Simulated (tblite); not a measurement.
# Geometry relaxation of C₂H₈GaP (part 1 of 2)

C₂H₈GaP (GaMe2(PH2)), SMILES [CH3][Ga]([CH3])[PH2], computed with GFN1-xTB, R-SCC (tblite 0.8.0).

The geometry comes from this level: GFN2-xTB.

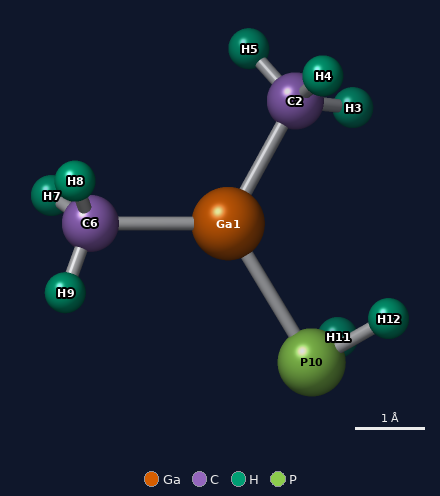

Figure 1. The structure as given in the input (ball-and-stick view, seen at a tilt; atoms are numbered from 1 in the order of the input). Sticks mark near contacts. Bond lengths as drawn: C–Ga 2.05 to 2.06 Å, C–H 1.09 to 1.10 Å, Ga–P 2.37 Å and H–P 1.40 Å.

Input file (xtb_job.py):
```python
import json
import numpy as np
from ase.io import read
from tblite.ase import TBLite
from ase.units import Debye
from ase.optimize import FIRE2

system = read("start.xyz")
start = system.get_positions()

system.calc = TBLite(method="GFN1-xTB", charge=0, verbosity=0)
opt = FIRE2(system, trajectory="opt.traj", logfile="-")
done = opt.run(fmax=0.02, steps=300)
print("converged:", done, "after", opt.nsteps, "steps")
print(f"Energy: {system.get_potential_energy():.6f} eV")
print(f"Dipole: {np.linalg.norm(system.get_dipole_moment()) / Debye:.4f} D")
print("Charges:", np.round(system.get_charges(), 4))
print("Final positions (angstrom):")
for a in system:
    print(f"{a.symbol:<2} {a.x:12.6f} {a.y:12.6f} {a.z:12.6f}")
print(f"largest displacement {np.linalg.norm(system.positions - start, axis=1).max():.4f} angstrom")
json.dump(dict(energy=system.get_potential_energy(), forces=system.get_forces().tolist(), dipole=system.get_dipole_moment().tolist(), charges=system.get_charges().tolist(),
               symbols=system.get_chemical_symbols(), start=start.tolist(), final=system.positions.tolist(), success=bool(done)), open("results.json", "w"))
```

File start.xyz:
```
12

Ga    -0.253900    -0.084460     0.038790
C      1.807550    -0.113600     0.018390
H      2.198120    -0.997910    -0.496530
H      2.201760    -0.128770     1.040290
H      2.206380     0.775170    -0.477130
C     -1.239510     1.716370     0.033950
H     -1.046300     2.265580    -0.892840
H     -0.907500     2.350180     0.861780
H     -2.321270     1.577540     0.124660
P     -1.439780    -2.140330     0.054780
H     -0.786150    -2.506180    -1.127520
H     -0.419380    -2.713590     0.821380
```

Hardware: 1 thread of AMD EPYC (Zen 5), 16 GiB of memory available, shared host.

Command:
```bash
python xtb_job.py
```

Log:
```
Step     Time          Energy          fmax
FIRE2:    0 19:51:30     -339.401899        0.498386
FIRE2:    1 19:51:30     -339.408159        0.389383
FIRE2:    2 19:51:30     -339.415641        0.203118
FIRE2:    3 19:51:30     -339.419220        0.118444
FIRE2:    4 19:51:30     -339.419777        0.226066
FIRE2:    5 19:51:30     -339.420173        0.178436
FIRE2:    6 19:51:30     -339.420592        0.153925
FIRE2:    7 19:51:30     -339.421100        0.119677
FIRE2:    8 19:51:30     -339.421600        0.094296
FIRE2:    9 19:51:30     -339.422032        0.096140
FIRE2:   10 19:51:30     -339.422406        0.097226
FIRE2:   11 19:51:30     -339.422780        0.095922
FIRE2:   12 19:51:30     -339.423201        0.092063
FIRE2:   13 19:51:30     -339.423671        0.086584
FIRE2:   14 19:51:30     -339.424162        0.080731
FIRE2:   15 19:51:30     -339.424646        0.075283
FIRE2:   16 19:51:30     -339.425115        0.070343
FIRE2:   17 19:51:30     -339.425576        0.065796
FIRE2:   18 19:51:30     -339.426033        0.061708
FIRE2:   19 19:51:30     -339.426479        0.057885
FIRE2:   20 19:51:30     -339.426903        0.053597
FIRE2:   21 19:51:30     -339.427300        0.048370
FIRE2:   22 19:51:30     -339.427670        0.042737
FIRE2:   23 19:51:30     -339.428011        0.037336
FIRE2:   24 19:51:30     -339.428319        0.032203
FIRE2:   25 19:51:30     -339.428593        0.027493
FIRE2:   26 19:51:30     -339.428858        0.022462
FIRE2:   27 19:51:30     -339.429107        0.021126
FIRE2:   28 19:51:30     -339.429339        0.020336
FIRE2:   29 19:51:30     -339.429557        0.017501
converged: True after 29 steps
Energy: -339.429557 eV
Dipole: 1.1404 D
Charges: [ 0.2684 -0.2368  0.0328  0.0387  0.0383 -0.235   0.0392  0.0392  0.0338
 -0.0784  0.0308  0.0289]
Final positions (angstrom):
Ga    -0.257267    -0.094303     0.037364
C      1.807137    -0.089047     0.012724
H      2.206766    -0.977653    -0.488968
H      2.203437    -0.110260     1.036486
H      2.255707     0.781270    -0.476091
C     -1.237687     1.712817     0.035613
H     -1.051793     2.276142    -0.887662
H     -0.917421     2.365863     0.856725
H     -2.324742     1.608954     0.124143
P     -1.421367    -2.125770     0.065145
H     -0.820244    -2.551961    -1.133431
H     -0.442506    -2.796052     0.817951
largest displacement 0.0857 angstrom
```

Trajectory as extended XYZ (Å, eV, eV/Å), 30 frames, from step=0 to step=29:
```
12
Properties=species:S:1:pos:R:3:forces:R:3 step=0 energy=-339.40190
Ga   -0.2539   -0.0845    0.0388   -0.2602  -0.3535   0.0134
C     1.8075   -0.1136    0.0184   -0.2129   0.0323  -0.0410
H     2.1981   -0.9979   -0.4965    0.0570   0.0607   0.0255
H     2.2018   -0.1288    1.0403    0.0746   0.0082   0.0039
H     2.2064    0.7752   -0.4771    0.1507  -0.0212  -0.0018
C    -1.2395    1.7164    0.0340    0.1182  -0.2079   0.0121
H    -1.0463    2.2656   -0.8928   -0.0560   0.0959  -0.0088
H    -0.9075    2.3502    0.8618   -0.0681   0.1053   0.0035
H    -2.3213    1.5775    0.1247   -0.0047   0.1147  -0.0020
P    -1.4398   -2.1403    0.0548    0.1257   0.4784   0.0609
H    -0.7862   -2.5062   -1.1275    0.0296  -0.1252  -0.1388
H    -0.4194   -2.7136    0.8214    0.0461  -0.1878   0.0733
12
Properties=species:S:1:pos:R:3:forces:R:3 step=1 energy=-339.40816
Ga   -0.2565   -0.0880    0.0389   -0.1992  -0.2717   0.0108
C     1.8054   -0.1133    0.0180   -0.1678   0.0343  -0.0170
H     2.1987   -0.9973   -0.4963    0.0462   0.0637   0.0270
H     2.2025   -0.1287    1.0403    0.0509   0.0094  -0.0283
H     2.2079    0.7750   -0.4772    0.1305  -0.0327   0.0055
C    -1.2383    1.7143    0.0341    0.0933  -0.1504   0.0059
H    -1.0469    2.2665   -0.8929   -0.0539   0.0675   0.0199
H    -0.9082    2.3512    0.8618   -0.0681   0.0772  -0.0179
H    -2.3213    1.5787    0.1246    0.0139   0.1073  -0.0031
P    -1.4385   -2.1355    0.0554    0.1343   0.3633   0.0399
H    -0.7859   -2.5074   -1.1289    0.0043  -0.1043  -0.0958
H    -0.4189   -2.7155    0.8221    0.0157  -0.1636   0.0529
12
Properties=species:S:1:pos:R:3:forces:R:3 step=2 energy=-339.41564
Ga   -0.2611   -0.0942    0.0392   -0.0867  -0.1176   0.0060
C     1.8016   -0.1126    0.0175   -0.0913   0.0347   0.0102
H     2.1997   -0.9960   -0.4957    0.0259   0.0672   0.0295
H     2.2037   -0.1285    1.0400    0.0144   0.0115  -0.0680
H     2.2107    0.7744   -0.4771    0.0950  -0.0482   0.0170
C    -1.2362    1.7107    0.0342    0.0479  -0.0597  -0.0010
H    -1.0480    2.2681   -0.8927   -0.0466   0.0239   0.0578
H    -0.9096    2.3530    0.8616   -0.0636   0.0330  -0.0471
H    -2.3212    1.5810    0.1246    0.0401   0.0918  -0.0046
P    -1.4358   -2.1272    0.0564    0.1306   0.1554   0.0077
H    -0.7856   -2.5097   -1.1312   -0.0343  -0.0693  -0.0276
H    -0.4184   -2.7190    0.8234   -0.0314  -0.1228   0.0201
12
Properties=species:S:1:pos:R:3:forces:R:3 step=3 energy=-339.41922
Ga   -0.2662   -0.1012    0.0395    0.0491   0.0744   0.0000
C     1.7970   -0.1114    0.0173   -0.0097   0.0283   0.0081
H     2.2010   -0.9937   -0.4947    0.0003   0.0625   0.0293
H     2.2049   -0.1281    1.0384   -0.0144   0.0138  -0.0710
H     2.2147    0.7730   -0.4767    0.0548  -0.0501   0.0240
C    -1.2337    1.7069    0.0343   -0.0050   0.0181  -0.0006
H    -1.0497    2.2698   -0.8915   -0.0286  -0.0090   0.0675
H    -0.9119    2.3550    0.8605   -0.0455  -0.0026  -0.0570
H    -2.3203    1.5845    0.1245    0.0485   0.0664  -0.0047
P    -1.4312   -2.1179    0.0573    0.0810  -0.0846  -0.0178
H    -0.7860   -2.5128   -1.1335   -0.0631  -0.0352   0.0320
H    -0.4186   -2.7241    0.8247   -0.0674  -0.0822  -0.0099
12
Properties=species:S:1:pos:R:3:forces:R:3 step=4 energy=-339.41978
Ga   -0.2688   -0.1046    0.0397    0.1276   0.1865  -0.0045
C     1.7933   -0.1098    0.0173    0.0414   0.0195  -0.0185
H     2.2020   -0.9905   -0.4933   -0.0164   0.0328   0.0161
H     2.2055   -0.1275    1.0355   -0.0200   0.0152  -0.0187
H     2.2191    0.7707   -0.4758    0.0313  -0.0184   0.0137
C    -1.2319    1.7045    0.0344   -0.0352   0.0430   0.0061
H    -1.0518    2.2708   -0.8889   -0.0020  -0.0084   0.0254
H    -0.9147    2.3565    0.8583   -0.0124  -0.0032  -0.0249
H    -2.3184    1.5887    0.1242    0.0115   0.0342  -0.0015
P    -1.4258   -2.1130    0.0575   -0.0091  -0.2090  -0.0166
H    -0.7879   -2.5160   -1.1344   -0.0566  -0.0248   0.0408
H    -0.4204   -2.7299    0.8254   -0.0602  -0.0677  -0.0175
12
Properties=species:S:1:pos:R:3:forces:R:3 step=5 energy=-339.42017
Ga   -0.2679   -0.1033    0.0396    0.1007   0.1473  -0.0032
C     1.7943   -0.1101    0.0173    0.0270   0.0219  -0.0110
H     2.2017   -0.9912   -0.4936   -0.0112   0.0376   0.0179
H     2.2053   -0.1277    1.0361   -0.0175   0.0148  -0.0292
H     2.2181    0.7712   -0.4760    0.0387  -0.0232   0.0146
C    -1.2324    1.7052    0.0344   -0.0257   0.0347   0.0042
H    -1.0513    2.2706   -0.8894   -0.0082  -0.0066   0.0329
H    -0.9141    2.3561    0.8588   -0.0197  -0.0007  -0.0300
H    -2.3188    1.5877    0.1243    0.0173   0.0416  -0.0020
P    -1.4271   -2.1146    0.0574    0.0125  -0.1643  -0.0148
H    -0.7876   -2.5153   -1.1341   -0.0554  -0.0295   0.0346
H    -0.4201   -2.7286    0.8252   -0.0585  -0.0735  -0.0139
12
Properties=species:S:1:pos:R:3:forces:R:3 step=6 energy=-339.42059
Ga   -0.2674   -0.1026    0.0396    0.0872   0.1268  -0.0028
C     1.7944   -0.1100    0.0172    0.0243   0.0223  -0.0097
H     2.2016   -0.9910   -0.4935   -0.0093   0.0324   0.0149
H     2.2052   -0.1276    1.0360   -0.0155   0.0146  -0.0243
H     2.2183    0.7711   -0.4759    0.0414  -0.0175   0.0113
C    -1.2326    1.7054    0.0344   -0.0223   0.0308   0.0039
H    -1.0513    2.2705   -0.8892   -0.0073  -0.0031   0.0271
H    -0.9142    2.3561    0.8586   -0.0178   0.0037  -0.0245
H    -2.3187    1.5880    0.1243    0.0109   0.0402  -0.0014
P    -1.4271   -2.1155    0.0573    0.0103  -0.1398  -0.0108
H    -0.7879   -2.5154   -1.1339   -0.0500  -0.0333   0.0270
H    -0.4204   -2.7290    0.8251   -0.0520  -0.0774  -0.0107
12
Properties=species:S:1:pos:R:3:forces:R:3 step=7 energy=-339.42110
Ga   -0.2666   -0.1015    0.0396    0.0684   0.0982  -0.0023
C     1.7946   -0.1099    0.0171    0.0208   0.0230  -0.0082
H     2.2016   -0.9907   -0.4934   -0.0067   0.0255   0.0110
H     2.2051   -0.1275    1.0358   -0.0127   0.0144  -0.0174
H     2.2186    0.7709   -0.4758    0.0452  -0.0097   0.0070
C    -1.2328    1.7056    0.0345   -0.0178   0.0257   0.0035
H    -1.0514    2.2705   -0.8890   -0.0061   0.0018   0.0192
H    -0.9143    2.3561    0.8584   -0.0152   0.0096  -0.0171
H    -2.3186    1.5883    0.1243    0.0024   0.0383  -0.0007
P    -1.4270   -2.1167    0.0572    0.0076  -0.1058  -0.0053
H    -0.7883   -2.5157   -1.1336   -0.0427  -0.0384   0.0166
H    -0.4208   -2.7296    0.8250   -0.0430  -0.0826  -0.0063
12
Properties=species:S:1:pos:R:3:forces:R:3 step=8 energy=-339.42160
Ga   -0.2657   -0.1002    0.0396    0.0461   0.0643  -0.0017
C     1.7949   -0.1096    0.0170    0.0170   0.0236  -0.0068
H     2.2015   -0.9904   -0.4932   -0.0038   0.0177   0.0066
H     2.2049   -0.1273    1.0355   -0.0093   0.0142  -0.0093
H     2.2190    0.7708   -0.4757    0.0493  -0.0009   0.0020
C    -1.2330    1.7060    0.0345   -0.0131   0.0201   0.0032
H    -1.0515    2.2705   -0.8887   -0.0046   0.0074   0.0102
H    -0.9145    2.3562    0.8582   -0.0122   0.0163  -0.0086
H    -2.3185    1.5887    0.1242   -0.0070   0.0360   0.0001
P    -1.4269   -2.1181    0.0571    0.0050  -0.0661   0.0011
H    -0.7888   -2.5160   -1.1334   -0.0343  -0.0442   0.0049
H    -0.4213   -2.7304    0.8249   -0.0329  -0.0883  -0.0016
12
Properties=species:S:1:pos:R:3:forces:R:3 step=9 energy=-339.42203
Ga   -0.2648   -0.0988    0.0395    0.0228   0.0291  -0.0011
C     1.7952   -0.1093    0.0169    0.0140   0.0240  -0.0061
H     2.2014   -0.9900   -0.4931   -0.0012   0.0103   0.0025
H     2.2048   -0.1271    1.0353   -0.0058   0.0140  -0.0010
H     2.2197    0.7706   -0.4756    0.0529   0.0077  -0.0027
C    -1.2332    1.7063    0.0345   -0.0091   0.0151   0.0029
H    -1.0515    2.2705   -0.8885   -0.0032   0.0127   0.0015
H    -0.9147    2.3563    0.8579   -0.0093   0.0225  -0.0005
H    -2.3185    1.5893    0.1242   -0.0153   0.0335   0.0008
P    -1.4268   -2.1196    0.0570    0.0037  -0.0261   0.0073
H    -0.7894   -2.5166   -1.1332   -0.0261  -0.0496  -0.0063
H    -0.4220   -2.7316    0.8248   -0.0233  -0.0932   0.0026
12
Properties=species:S:1:pos:R:3:forces:R:3 step=10 energy=-339.42241
Ga   -0.2639   -0.0976    0.0395    0.0023  -0.0013  -0.0006
C     1.7955   -0.1089    0.0168    0.0126   0.0241  -0.0063
H     2.2013   -0.9897   -0.4929    0.0007   0.0050  -0.0004
H     2.2046   -0.1268    1.0351   -0.0028   0.0137   0.0058
H     2.2206    0.7706   -0.4756    0.0552   0.0141  -0.0060
C    -1.2335    1.7067    0.0346   -0.0069   0.0119   0.0029
H    -1.0516    2.2706   -0.8882   -0.0022   0.0165  -0.0050
H    -0.9150    2.3566    0.8578   -0.0070   0.0267   0.0054
H    -2.3186    1.5899    0.1242   -0.0204   0.0312   0.0012
P    -1.4267   -2.1209    0.0570    0.0050   0.0070   0.0120
H    -0.7901   -2.5174   -1.1330   -0.0201  -0.0532  -0.0140
H    -0.4226   -2.7332    0.8248   -0.0165  -0.0957   0.0051
12
Properties=species:S:1:pos:R:3:forces:R:3 step=11 energy=-339.42278
Ga   -0.2632   -0.0966    0.0395   -0.0118  -0.0218  -0.0002
C     1.7958   -0.1083    0.0166    0.0128   0.0238  -0.0070
H     2.2012   -0.9894   -0.4928    0.0016   0.0025  -0.0016
H     2.2044   -0.1265    1.0350   -0.0009   0.0136   0.0096
H     2.2217    0.7707   -0.4756    0.0554   0.0172  -0.0075
C    -1.2338    1.7071    0.0347   -0.0065   0.0110   0.0029
H    -1.0517    2.2708   -0.8881   -0.0016   0.0180  -0.0081
H    -0.9152    2.3570    0.8577   -0.0058   0.0281   0.0080
H    -2.3188    1.5907    0.1242   -0.0215   0.0294   0.0013
P    -1.4265   -2.1218    0.0571    0.0091   0.0271   0.0141
H    -0.7907   -2.5184   -1.1330   -0.0173  -0.0541  -0.0166
H    -0.4232   -2.7352    0.8248   -0.0137  -0.0948   0.0050
12
Properties=species:S:1:pos:R:3:forces:R:3 step=12 energy=-339.42320
Ga   -0.2628   -0.0961    0.0394   -0.0182  -0.0305  -0.0001
C     1.7962   -0.1077    0.0164    0.0140   0.0232  -0.0076
H     2.2012   -0.9891   -0.4928    0.0017   0.0027  -0.0013
H     2.2043   -0.1262    1.0350   -0.0002   0.0136   0.0101
H     2.2230    0.7709   -0.4757    0.0539   0.0171  -0.0071
C    -1.2340    1.7075    0.0348   -0.0071   0.0116   0.0030
H    -1.0518    2.2712   -0.8881   -0.0016   0.0173  -0.0076
H    -0.9154    2.3576    0.8577   -0.0056   0.0268   0.0074
H    -2.3192    1.5915    0.1243   -0.0192   0.0281   0.0011
P    -1.4264   -2.1223    0.0573    0.0147   0.0331   0.0138
H    -0.7914   -2.5196   -1.1332   -0.0176  -0.0523  -0.0144
H    -0.4238   -2.7375    0.8248   -0.0147  -0.0908   0.0028
12
Properties=species:S:1:pos:R:3:forces:R:3 step=13 energy=-339.42367
Ga   -0.2626   -0.0960    0.0394   -0.0174  -0.0279  -0.0002
C     1.7966   -0.1071    0.0163    0.0150   0.0223  -0.0076
H     2.2012   -0.9889   -0.4927    0.0014   0.0047  -0.0001
H     2.2042   -0.1258    1.0351   -0.0005   0.0136   0.0078
H     2.2244    0.7712   -0.4758    0.0509   0.0148  -0.0055
C    -1.2342    1.7079    0.0348   -0.0079   0.0127   0.0029
H    -1.0519    2.2715   -0.8881   -0.0020   0.0149  -0.0047
H    -0.9156    2.3582    0.8577   -0.0061   0.0236   0.0047
H    -2.3196    1.5923    0.1243   -0.0150   0.0272   0.0007
P    -1.4261   -2.1224    0.0576    0.0200   0.0271   0.0115
H    -0.7920   -2.5210   -1.1334   -0.0203  -0.0485  -0.0087
H    -0.4243   -2.7399    0.8249   -0.0182  -0.0846  -0.0008
12
Properties=species:S:1:pos:R:3:forces:R:3 step=14 energy=-339.42416
Ga   -0.2626   -0.0961    0.0394   -0.0108  -0.0169  -0.0005
C     1.7970   -0.1065    0.0160    0.0150   0.0214  -0.0069
H     2.2012   -0.9887   -0.4927    0.0011   0.0075   0.0016
H     2.2041   -0.1254    1.0352   -0.0013   0.0137   0.0039
H     2.2259    0.7715   -0.4759    0.0472   0.0113  -0.0032
C    -1.2345    1.7083    0.0349   -0.0080   0.0130   0.0026
H    -1.0519    2.2720   -0.8882   -0.0026   0.0118  -0.0007
H    -0.9158    2.3589    0.8578   -0.0069   0.0194   0.0009
H    -2.3201    1.5932    0.1243   -0.0105   0.0266   0.0003
P    -1.4258   -2.1222    0.0579    0.0229   0.0132   0.0083
H    -0.7926   -2.5224   -1.1337   -0.0237  -0.0437  -0.0016
H    -0.4249   -2.7425    0.8249   -0.0225  -0.0774  -0.0047
```

The tblite run behind this (12 atoms in its input) took 0.56 s (wall time) on one thread of AMD EPYC 9R45 (Zen 5). The machine was shared, so the time is rough.
